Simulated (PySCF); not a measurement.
## Electronic structure of C$_{6}$H$_{12}$N (doublet) in real space

Input

```
{"job": {"kind": "epr", "basis": "pcH-1"}, "charge": 0, "multiplicity": 2}
C     -0.522374     2.039184    -0.776260
C     -1.134331     0.732142    -0.557248
C     -0.187766    -0.296374     0.207325
C     -0.922808    -1.636823     0.312313
N      0.135568     0.149131     1.540341
C      1.060471    -0.487509    -0.609886
C      2.294002    -0.431110    -0.145247
H     -0.657747     2.840443    -0.074596
H      0.225132     2.161797    -1.536320
H     -2.045543     0.823009     0.039671
H     -1.380022     0.257163    -1.510567
H     -0.310264    -2.332495     0.880047
H     -1.108761    -2.052778    -0.674277
H     -1.874552    -1.511464     0.824739
H     -0.701015     0.230711     2.106097
H      0.600541     1.049233     1.512903
H      0.876845    -0.697293    -1.655283
H      2.496683    -0.241499     0.894381
H      3.146138    -0.586215    -0.785596
```

Command:

```sh
OMP_NUM_THREADS=1 python probes_run.py task.json out
```

Geometry: GFN2-xTB.

All numbers below come from UKS B3LYP, pcH-1 on C H N, non-relativistic, mean-field spin-orbit, GIAO (PySCF 2.14.0, density-fitted response routines).

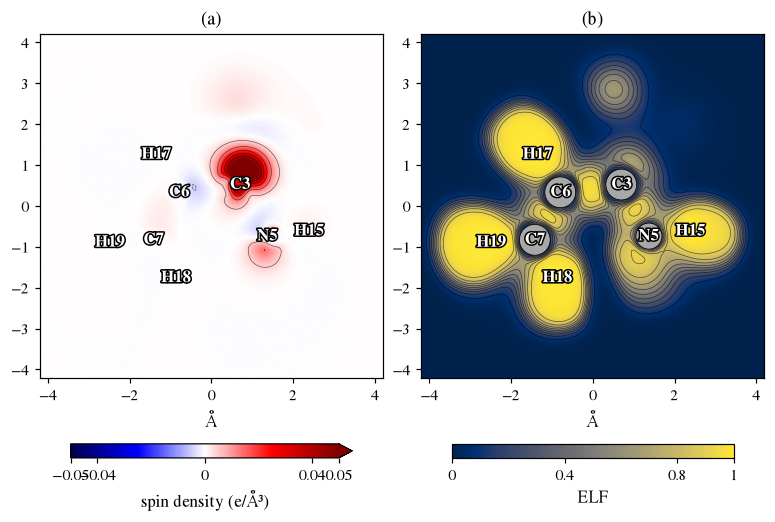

Figure 1. (a) spin density; (b) ELF on the plane of atoms C3, C6 and H17. Grey discs cover the atomic cores in the ELF map.

Question: Describe what can be read from this map.

Answer: Atoms in the plane: C, N and H. C–C (1.32 Å): the ELF peaks at about 0.95 between the atoms; a multiple bond. C–N (1.44 Å): the ELF peaks at about 0.95 between the atoms (localised, covalent bonding). N–H (1.01 Å): the ELF climbs to about 1 towards the hydrogen, as it does in any bond to H (a covalent bond by its length). C–C (1.50 Å): the ELF peaks at about 0.95 between the atoms; a shared electron pair. C–H (1.08 Å): the ELF climbs to about 1 towards the hydrogen: an ordinary covalent bond to hydrogen. The ELF also peaks beside N5, away from the bonds: non-bonding electrons, paired or unpaired. The unpaired spin (1 electron) lies mostly on C1 (about 0.7), in electrons by Hirshfeld's partition.

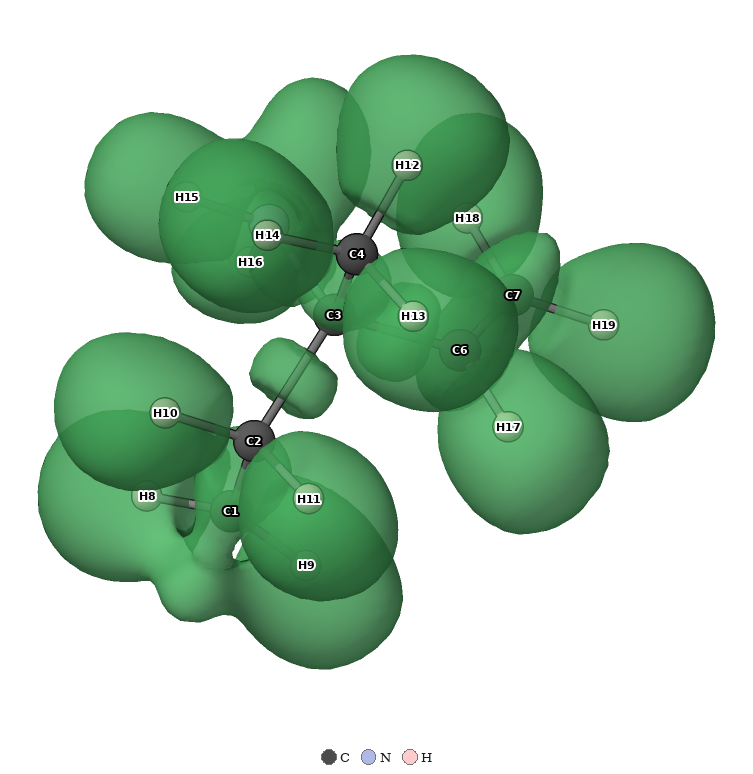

Figure 2. Isosurface of the ELF at 0.75 (green), seen at an oblique angle. Only the valence region is drawn (cores and ρ < 0.01 e/Å³ removed).

Question: Describe the localisation domains.

Answer: At this value the surface marks out four regions between bonded C–C atoms (shared pairs), eight regions around hydrogen nuclei, one joined region spread over several atoms (C, H), in which their bonds and any lone pairs are merged and one joined region spread over several atoms (H, N), in which their bonds and any lone pairs are merged.

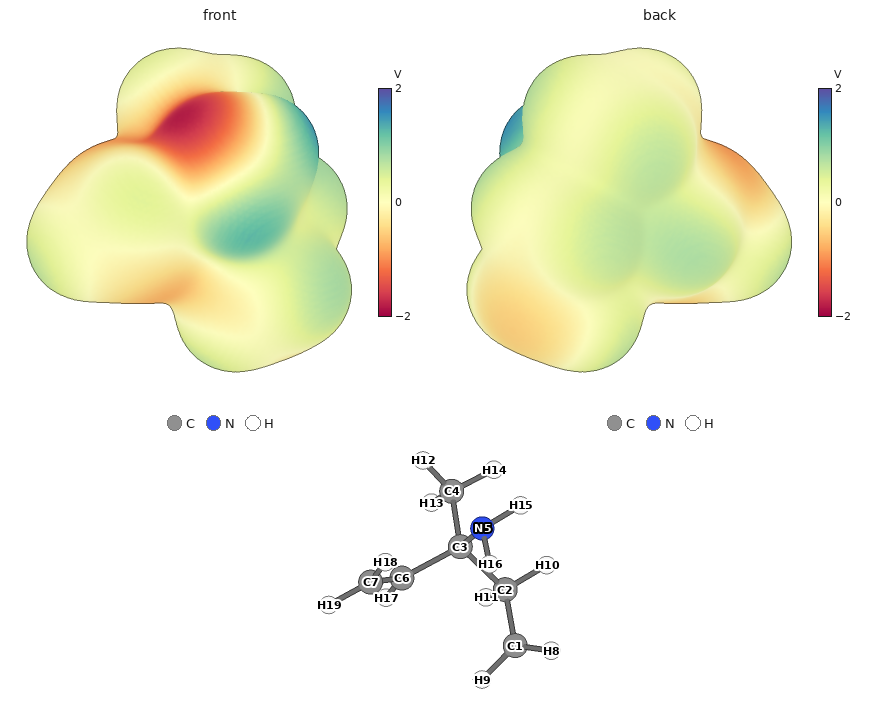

Figure 3. The molecular electrostatic potential painted on the density surface at 0.002 e/bohr³, seen from the front and from behind; the colour scale runs from red (negative) to blue (positive). The bare structure is drawn below in the same view.

Question: Describe the electrostatic potential map.

Answer: The most negative region (about −1.7 V) lies over N5, the most positive (about +1.4 V) over H15. N5 is a likely acceptor of a hydrogen bond.

The PySCF run behind this (19 atoms in its input) needed 85 s (wall time) on one thread of Arm Neoverse V1, with a peak memory of 1 GiB. The host was shared, so the time is rough.
